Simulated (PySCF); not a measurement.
# C5N5Ni (-2): ligand-field states

Wanted: ligand-field states for C5N5Ni (-2).

Programs: PySCF 2.14.0, with routines of our own; each step states its level. All values are computed. Atoms count from 0.

## (1) The starting structure

11 atoms, charge -2, states of the metal's open shell are computed; geometry from: model geometry, bond lengths from ionic radii.

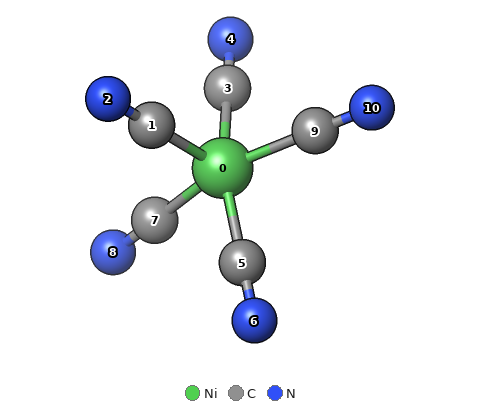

The starting geometry (nickel green, carbon grey, nitrogen blue); sticks join atoms by distance alone.

## (2) Ligand-field states: state-averaged CASSCF in water

Job settings and geometry (Å):

```
{"job": {"kind": "lf", "basis": {"metal": "x2c-TZVPall", "ligand": "x2c-SVPall"}, "nevpt": true, "solvent": "water"}, "charge": -2, "metal": "Ni", "open_shell": "d7"}
Ni     0.000000     0.000000     0.000000
C      0.000000     0.000000     1.900000
N      0.000000     0.000000     3.065000
C      1.871135     0.000000    -0.329932
N      3.018436     0.000000    -0.532232
C     -1.871135     0.000000    -0.329932
N     -3.018436     0.000000    -0.532232
C      0.000000     1.871135    -0.329932
N      0.000000     3.018436    -0.532232
C     -0.000000    -1.871135    -0.329932
N     -0.000000    -3.018436    -0.532232
```

With the program's defaults for keys left out, this is: state-averaged CASSCF of the metal d shell, SC-NEVPT2 on the averaged canonical orbitals, state-interaction spin-orbit coupling.

The run is started by

```console
> OMP_NUM_THREADS=1 python lf_run.py task.json out
```

This one command runs all jobs of the session in turn.

The log of the run:

```text
basis functions 188, electrons 95, active (7e, 5o)
stage 1: DIIS on the effective Fock matrix, level shift 0.30
cycle   1  E = -1965.0159998098  dE = -1.965e+03  max|g| = 4.760e+00
cycle   2  E = -1970.4080349803  dE = -5.392e+00  max|g| = 3.777e+00
cycle   3  E = -1960.5894513836  dE =  9.819e+00  max|g| = 4.950e+00
cycle   4  E = -1979.0971360436  dE = -1.851e+01  max|g| = 9.981e-01
cycle   5  E = -1979.4600940531  dE = -3.630e-01  max|g| = 5.694e-01
cycle   6  E = -1980.1708537593  dE = -7.108e-01  max|g| = 3.214e-01
cycle   7  E = -1980.2321834355  dE = -6.133e-02  max|g| = 1.354e-01
cycle   8  E = -1980.2853466436  dE = -5.316e-02  max|g| = 1.618e-01
cycle   9  E = -1980.3667777601  dE = -8.143e-02  max|g| = 1.444e-01
cycle  10  E = -1980.4668110700  dE = -1.000e-01  max|g| = 1.355e-01
cycle  11  E = -1980.4552273662  dE =  1.158e-02  max|g| = 1.314e-01
cycle  12  E = -1980.4416623697  dE =  1.356e-02  max|g| = 9.941e-02
cycle  13  E = -1980.3917614764  dE =  4.990e-02  max|g| = 1.187e-01
cycle  14  E = -1980.1358442652  dE =  2.559e-01  max|g| = 2.725e-01
cycle  15  E = -1979.8006084533  dE =  3.352e-01  max|g| = 4.980e-01
stage 2: quasi-Newton rotations from the point of smallest gradient
cycle  17  E = -1980.4865727279  dE = -4.491e-02  max|g| = 1.192e-01
cycle  18  E = -1980.4985102043  dE = -1.194e-02  max|g| = 5.437e-02
cycle  19  E = -1980.5007232560  dE = -2.213e-03  max|g| = 8.626e-03
cycle  20  E = -1980.5008324176  dE = -1.092e-04  max|g| = 6.501e-03
cycle  21  E = -1980.5008903246  dE = -5.791e-05  max|g| = 6.997e-04
cycle  22  E = -1980.5008921521  dE = -1.827e-06  max|g| = 2.826e-04
cycle  23  E = -1980.5008924716  dE = -3.195e-07  max|g| = 8.295e-05
cycle  24  E = -1980.5008925064  dE = -3.479e-08  max|g| = 5.074e-05
cycle  25  E = -1980.5008925178  dE = -1.140e-08  max|g| = 4.446e-05
cycle  26  E = -1980.5008925206  dE = -2.825e-09  max|g| = 1.080e-05
cycle  27  E = -1980.5008925211  dE = -4.818e-10  max|g| = 5.215e-06
converged average energy = -1980.5008925211

 mult deg   label        CASSCF/cm-1   NEVPT2/cm-1
   2   1   2A1                 0.0           0.0
   2   2   2E               8303.7       21419.5
   2   1   2B1             18207.0       32395.7
   4   2   4E               6093.6       33521.6
   4   1   4A2              6047.9       34004.6
   2   1   2B2             19322.0       37634.0
   4   1   4B2             12368.5       46836.4
   2   1   2A2             21793.8       47653.1
   2   2   2E              24712.4       49608.1
   2   2   2E              25724.2       51194.9
   2   1   2A2             28436.3       53343.5
   4   2   4E              20939.1       55551.4
   2   1   2B2             35502.2       62049.4
   2   1   2A1             33909.7       66805.7
   2   1   2A2             36369.9       67872.5
   2   2   2E              37873.3       68211.1
   2   1   2B1             41400.5       73787.8
   2   2   2E              42639.9       74029.8
   4   2   4E              38275.1       77767.6
   2   1   2B2             46297.6       78442.7
   4   1   4A2             46932.4       85342.7
   2   2   2E              51961.2       89990.9
   4   1   4B1             42311.3       89993.0
   2   1   2A1             55025.2       96393.1
   2   2   2E              63741.0       96647.2
   2   1   2B1             59429.0       96918.8
   2   2   2E              59102.3       99856.6
   2   1   2A2             60969.6      100690.7
   2   1   2B2             63546.1      101876.6
   2   1   2B1             66986.2      104367.3
   2   1   2A1             63732.1      108330.9
   2   1   2A2             70578.1      111562.6
   2   2   2E              70361.0      111893.2
   2   1   2B1             82550.7      113345.4
   2   1   2A1             96109.1      127431.0
   2   2   2E              94330.2      128620.7
   2   1   2B2             92999.9      128704.5

spin-orbit levels / cm-1
      0.00  x2  2A1 1.00
  21078.54  x2  2E 1.00
  21815.20  x2  2E 1.00
  32058.00  x2  2B1 0.81 4E 0.18
  32937.67  x2  4E 0.74 4A2 0.26
  33341.51  x2  4E 0.98
  33397.99  x2  4E 0.67 4A2 0.31
  34073.16  x2  4E 0.77 2B1 0.12 4A2 0.10
  34356.83  x2  4A2 0.59 4E 0.37 2B1 0.04
  34448.22  x2  4A2 0.72 4E 0.28
  37698.70  x2  2B2 0.99
  46754.64  x2  4B2 0.93 2E 0.05
  46877.31  x2  4B2 0.98
  47570.63  x2  2A2 0.93
  49771.90  x2  2E 0.91 2A2 0.04 4B2 0.04
  49772.70  x2  2E 0.97
  51182.93  x2  2E 0.98
  51308.60  x2  2E 0.97
  53162.09  x2  2A2 0.90 4E 0.09
  55586.67  x2  4E 1.00
  55606.50  x2  4E 1.00
  55622.17  x2  4E 1.00
  55852.18  x2  4E 0.91 2A2 0.09
  62108.94  x2  2B2 0.99
  66880.87  x2  2A1 0.99
  67899.11  x2  2A2 0.95 2E 0.05
  68067.57  x2  2E 0.99
  68477.61  x2  2E 0.95 2A2 0.05
  73772.42  x2  2B1 0.83 2E 0.17
  73912.18  x2  2E 1.00
```

Run time: 24 s. Hardware: 1 thread of Arm Neoverse V2, shared host; peak memory 0.48 GiB.

Warnings kept with the result: strongly covalent, metal-shell active space is small for this complex.

In short:

```
             quantity     value
spin-orbit constant ζ  631 cm⁻¹
```

Powder susceptibility:

```
T (K)  χT (cm³ K/mol)  μ(eff)
    2           0.414    1.82
    5           0.414    1.82
   10           0.414    1.82
   20           0.415    1.82
   30           0.415    1.82
   50           0.416    1.82
   75           0.418    1.83
  100           0.419    1.83
  150           0.422    1.84
  200           0.425    1.84
  250           0.428    1.85
  300           0.431    1.86
```

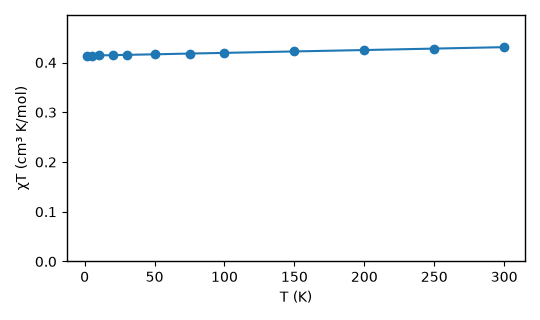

χT against temperature.

## (3) Ligand-field states: state-averaged CASSCF (apical angle at 90°) in water

Job settings and geometry (Å):

```
{"job": {"kind": "lf", "basis": {"metal": "x2c-TZVPall", "ligand": "x2c-SVPall"}, "nevpt": true, "solvent": "water", "reuse": true}, "charge": -2, "metal": "Ni", "open_shell": "d7"}
Ni     0.000000     0.000000     0.000000
C      0.000000     0.000000     1.900000
N      0.000000     0.000000     3.065000
C      1.900000     0.000000     0.000000
N      3.065000     0.000000     0.000000
C     -1.900000     0.000000     0.000000
N     -3.065000     0.000000     0.000000
C      0.000000     1.900000     0.000000
N      0.000000     3.065000     0.000000
C     -0.000000    -1.900000     0.000000
N     -0.000000    -3.065000     0.000000
```

Level: state-averaged CASSCF of the metal d shell, SC-NEVPT2 on the averaged canonical orbitals, state-interaction spin-orbit coupling.

The log of the run:

```text
basis functions 188, electrons 95, active (7e, 5o)
start from the orbitals of the previous structure
stage 1: DIIS on the effective Fock matrix, level shift 0.30
cycle   1  E = -1968.8555422910  dE = -1.969e+03  max|g| = 2.859e+00
cycle   2  E = -1978.7918308598  dE = -9.936e+00  max|g| = 9.751e-01
cycle   3  E = -1979.8373515538  dE = -1.046e+00  max|g| = 9.342e-01
cycle   4  E = -1980.2425054081  dE = -4.052e-01  max|g| = 2.437e-01
cycle   5  E = -1980.4188021233  dE = -1.763e-01  max|g| = 1.317e-01
cycle   6  E = -1980.2363876496  dE =  1.824e-01  max|g| = 2.645e-01
cycle   7  E = -1980.0349992663  dE =  2.014e-01  max|g| = 4.000e-01
cycle   8  E = -1979.8912170853  dE =  1.438e-01  max|g| = 5.113e-01
cycle   9  E = -1979.8038340914  dE =  8.738e-02  max|g| = 5.815e-01
cycle  10  E = -1979.7364069436  dE =  6.743e-02  max|g| = 6.305e-01
cycle  11  E = -1979.5412470100  dE =  1.952e-01  max|g| = 7.664e-01
cycle  12  E = -1979.3041110678  dE =  2.371e-01  max|g| = 9.073e-01
cycle  13  E = -1979.1032698946  dE =  2.008e-01  max|g| = 1.008e+00
cycle  14  E = -1978.9791006101  dE =  1.242e-01  max|g| = 1.090e+00
cycle  15  E = -1979.0977108929  dE = -1.186e-01  max|g| = 1.036e+00
stage 2: quasi-Newton rotations from the point of smallest gradient
cycle  17  E = -1980.4407417831  dE = -2.194e-02  max|g| = 1.945e-01
cycle  18  E = -1980.4767186051  dE = -3.598e-02  max|g| = 3.029e-02
cycle  19  E = -1980.4790153306  dE = -2.297e-03  max|g| = 2.359e-02
cycle  20  E = -1980.4800045170  dE = -9.892e-04  max|g| = 5.222e-03
cycle  21  E = -1980.4801394249  dE = -1.349e-04  max|g| = 3.931e-03
cycle  22  E = -1980.4801791116  dE = -3.969e-05  max|g| = 1.849e-03
cycle  23  E = -1980.4801857196  dE = -6.608e-06  max|g| = 5.822e-04
cycle  24  E = -1980.4801869835  dE = -1.264e-06  max|g| = 2.699e-04
cycle  25  E = -1980.4801872757  dE = -2.922e-07  max|g| = 1.121e-04
cycle  26  E = -1980.4801873287  dE = -5.302e-08  max|g| = 4.402e-05
cycle  27  E = -1980.4801873386  dE = -9.830e-09  max|g| = 1.731e-05
cycle  28  E = -1980.4801873394  dE = -8.388e-10  max|g| = 3.117e-06
converged average energy = -1980.4801873394

 mult deg   label        CASSCF/cm-1   NEVPT2/cm-1
   2   1   2A1                 0.0           0.0
   2   1   2B1             16100.5       25752.2
   2   2   2E              10278.6       29591.0
   4   1   4A2              6095.0       34695.1
   4   2   4E               6868.6       36511.0
   2   1   2B2             21081.3       43166.5
   2   1   2A2             21768.6       48322.1
   2   2   2E              25074.6       52194.7
   2   1   2A2             28176.8       53667.0
   2   2   2E              26796.6       54556.2
   4   1   4B2             16387.2       56775.3
   4   2   4E              23286.7       62687.5
   2   1   2B2             38719.9       72468.0
   2   1   2B2             43734.7       73127.8
   2   2   2E              40141.0       75285.6
   2   1   2A1             38200.3       77094.0
   2   1   2A2             40396.1       78108.3
   4   2   4E              39198.1       81054.2
   2   2   2E              45716.6       82014.0
   2   1   2B1             44988.0       82503.5
   2   2   2E              51494.9       90061.6
   4   1   4A2             48372.6       90230.5
   2   2   2E              63214.1       96853.4
   2   1   2A1             54779.3       97676.0
   4   1   4B1             47258.2       99607.8
   2   2   2E              60050.9      102707.1
   2   1   2B1             63037.7      103028.4
   2   1   2A2             62921.5      104894.0
   2   1   2B2             65944.1      108061.0
   2   1   2B1             69482.4      111770.5
   2   1   2A1             68652.0      117636.7
   2   1   2A2             75338.2      122183.5
   2   2   2E              75206.4      122381.7
   2   1   2B1             86395.3      122540.1
   2   1   2A1             98644.5      134021.6
   2   2   2E              98212.1      138012.4
   2   1   2B2             97931.5      138917.1

spin-orbit levels / cm-1
      0.00  x2  2A1 1.00
  25711.61  x2  2B1 0.99
  29252.92  x2  2E 1.00
  29957.59  x2  2E 1.00
  34498.24  x2  4A2 0.89 4E 0.11
  34624.54  x2  4A2 0.96 4E 0.04
  36250.31  x2  4E 0.98
  36591.97  x2  4E 0.90 4A2 0.09
  36740.67  x2  4E 0.95 4A2 0.04
  36885.68  x2  4E 0.99
  43211.27  x2  2B2 0.99
  48295.18  x2  2A2 0.98
  52095.79  x2  2E 0.95
  52280.83  x2  2E 0.99
  53609.67  x2  2A2 0.93 2E 0.04
  54565.25  x2  2E 0.99
  54668.62  x2  2E 0.94 2A2 0.05
  56859.75  x2  4B2 0.99
  56908.70  x2  4B2 0.98
  62707.52  x2  4E 1.00
  62732.00  x2  4E 1.00
  62751.93  x2  4E 1.00
  62798.60  x2  4E 0.99
  72484.17  x2  2B2 0.99
  73113.93  x2  2B2 0.99
  75130.26  x2  2E 0.99
  75508.86  x2  2E 0.99
  77152.36  x2  2A1 0.99
  78163.90  x2  2A2 0.99
  81058.11  x2  4E 0.99
```

Wall time 20 s (1 thread of Arm Neoverse V2, shared host); peak memory 0.54 GiB.

Warnings kept with the result: strongly covalent, metal-shell active space is small for this complex.

Key values:

```csv
quantity,value
spin-orbit constant ζ,636 cm⁻¹
```

Powder susceptibility:

```
T (K)  χT (cm³ K/mol)  μ(eff)
    2           0.404    1.80
   20           0.405    1.80
  100           0.408    1.81
  300           0.418    1.83
```

## (4) Ligand-field states: state-averaged CASSCF (apical angle at 95°) in water

Job settings and geometry (Å):

```
{"job": {"kind": "lf", "basis": {"metal": "x2c-TZVPall", "ligand": "x2c-SVPall"}, "nevpt": true, "solvent": "water", "reuse": true}, "charge": -2, "metal": "Ni", "open_shell": "d7"}
Ni     0.000000     0.000000     0.000000
C      0.000000     0.000000     1.900000
N      0.000000     0.000000     3.065000
C      1.892770     0.000000    -0.165596
N      3.053337     0.000000    -0.267132
C     -1.892770     0.000000    -0.165596
N     -3.053337     0.000000    -0.267132
C      0.000000     1.892770    -0.165596
N      0.000000     3.053337    -0.267132
C     -0.000000    -1.892770    -0.165596
N     -0.000000    -3.053337    -0.267132
```

With the program's defaults for keys left out, this is: state-averaged CASSCF of the metal d shell, SC-NEVPT2 on the averaged canonical orbitals, state-interaction spin-orbit coupling.

The log of the run:

```text
basis functions 188, electrons 95, active (7e, 5o)
start from the orbitals of the previous structure
stage 1: DIIS on the effective Fock matrix, level shift 0.30
cycle   1  E = -1974.5923250894  dE = -1.975e+03  max|g| = 2.125e+00
cycle   2  E = -1979.8200460154  dE = -5.228e+00  max|g| = 8.209e-01
cycle   3  E = -1980.3409352930  dE = -5.209e-01  max|g| = 3.034e-01
cycle   4  E = -1979.7587671011  dE =  5.822e-01  max|g| = 6.069e-01
cycle   5  E = -1979.8038807558  dE = -4.511e-02  max|g| = 4.162e-01
cycle   6  E = -1979.8964149313  dE = -9.253e-02  max|g| = 3.560e-01
cycle   7  E = -1980.0022182916  dE = -1.058e-01  max|g| = 2.621e-01
cycle   8  E = -1980.1886902140  dE = -1.865e-01  max|g| = 1.038e-01
cycle   9  E = -1980.2431688782  dE = -5.448e-02  max|g| = 3.565e-02
cycle  10  E = -1980.2345136363  dE =  8.655e-03  max|g| = 4.884e-02
cycle  11  E = -1980.1837395797  dE =  5.077e-02  max|g| = 1.096e-01
cycle  12  E = -1980.0786711432  dE =  1.051e-01  max|g| = 1.808e-01
cycle  13  E = -1979.9159239586  dE =  1.627e-01  max|g| = 2.865e-01
cycle  14  E = -1979.6377474837  dE =  2.782e-01  max|g| = 5.202e-01
cycle  15  E = -1979.5069145277  dE =  1.308e-01  max|g| = 5.767e-01
stage 2: quasi-Newton rotations from the point of smallest gradient
cycle  17  E = -1980.2500579566  dE = -6.889e-03  max|g| = 1.592e-02
cycle  18  E = -1980.2512954624  dE = -1.238e-03  max|g| = 4.489e-03
cycle  19  E = -1980.2513506134  dE = -5.515e-05  max|g| = 3.305e-03
cycle  20  E = -1980.2513656388  dE = -1.503e-05  max|g| = 1.409e-03
cycle  21  E = -1980.2513676983  dE = -2.060e-06  max|g| = 4.989e-04
cycle  22  E = -1980.2513679784  dE = -2.801e-07  max|g| = 2.374e-04
cycle  23  E = -1980.2513680726  dE = -9.425e-08  max|g| = 7.336e-05
cycle  24  E = -1980.2513680874  dE = -1.476e-08  max|g| = 4.378e-05
cycle  25  E = -1980.2513680925  dE = -5.136e-09  max|g| = 1.409e-05
cycle  26  E = -1980.2513680931  dE = -5.155e-10  max|g| = 9.168e-06
converged average energy = -1980.2513680931

 mult deg   label        CASSCF/cm-1   NEVPT2/cm-1
   2   1   2G                  0.0           0.0
   4   2   4E              -2837.5        2532.9
   4   1   4A2              9458.1        8472.0
   2   2   2E              10431.9        9796.3
   2   1   2G               8009.2       15064.7
   4   1   4F               8787.5       18564.7
   2   2   2E              18614.4       19478.8
   2   1   2A2             23574.7       19966.9
   4   1   4A2             23175.2       21891.0
   2   2   2E              13847.0       22775.8
   2   1   2B2             26847.2       25638.5
   2   1   2F              30731.5       28056.6
   2   1   2P              30753.9       30949.5
   2   2   2E              27087.8       32656.3
   2   1   2G              27271.4       34331.6
   2   1   2G              22490.1       35379.7
   2   1   2D              60357.8       35974.3
   4   2   4E              39282.0       36631.5
   2   1   2D              41744.2       37729.8
   4   2   4E              26225.1       38371.6
   2   1   2G              32128.2       38626.5
   2   1   2G              42112.3       39135.7
   2   2   2E              36739.6       39438.1
   2   1   2H              45498.2       41462.1
   2   2   2E              42611.3       44595.3
   4   1   4F              34715.5       46074.7
   2   2   2E              47969.7       46693.2
   2   2   2E              45653.6       48784.7
   2   1   2G              45761.6       50136.3
   2   1   2D              58456.2       52105.3
   2   1   2G              49177.2       54194.2
   2   2   2E              64260.4       57663.3
   2   1   2G              53271.4       60682.4
   2   1   2D              77737.7       74893.9
   2   1   2A1            205037.3      256316.2
   2   2   2E             193904.6      387683.5
   2   1   2B2            192761.7      450007.6

spin-orbit levels / cm-1
      0.00  x2  2G 0.93 4E 0.06
   2409.64  x2  4E 1.00
   2619.99  x2  4E 1.00
   2869.29  x2  4E 0.99
   3211.47  x2  4E 0.94 2G 0.06
   8488.48  x2  4A2 0.89 2E 0.11
   8642.07  x2  4A2 0.95 2E 0.04
  10074.48  x2  2E 0.95 4A2 0.04
  10174.07  x2  2E 0.89 4A2 0.11
  15260.46  x2  2G 0.99
  18673.34  x2  4F 0.91 2E 0.09
  18722.42  x2  4F 0.90 2E 0.09
  19579.00  x2  2E 0.90 4F 0.09
  19979.72  x2  2E 0.68 2A2 0.25 4F 0.06
  20240.59  x2  2A2 0.74 2E 0.23
  22049.46  x2  4A2 0.96 2E 0.04
  22073.59  x2  4A2 0.99
  23001.58  x2  2E 0.95 4A2 0.04
  23116.97  x2  2E 0.97
  25899.88  x2  2B2 0.99
  28291.23  x2  2F 1.00
  31102.56  x2  2P 0.99
  32809.59  x2  2E 1.00
  32900.70  x2  2E 0.98
  34553.95  x2  2G 0.98
  35576.12  x2  2G 0.98
  36185.75  x2  2D 0.86 4E 0.12
  36633.43  x2  4E 0.83 2D 0.11
  36765.60  x2  4E 0.87 2D 0.13
  36769.19  x2  4E 0.97
```

It took 19 s on 1 thread of Arm Neoverse V2, shared host; peak memory 0.54 GiB.

Warnings kept with the result: an active orbital is not mainly the metal shell.

An active orbital is only 8 % metal, under the run's own bar for a metal shell, so levels, ζ, ground spin and magnetism of this run may not be those of the metal's shell and are not read here.

[end of part 1 of 2]
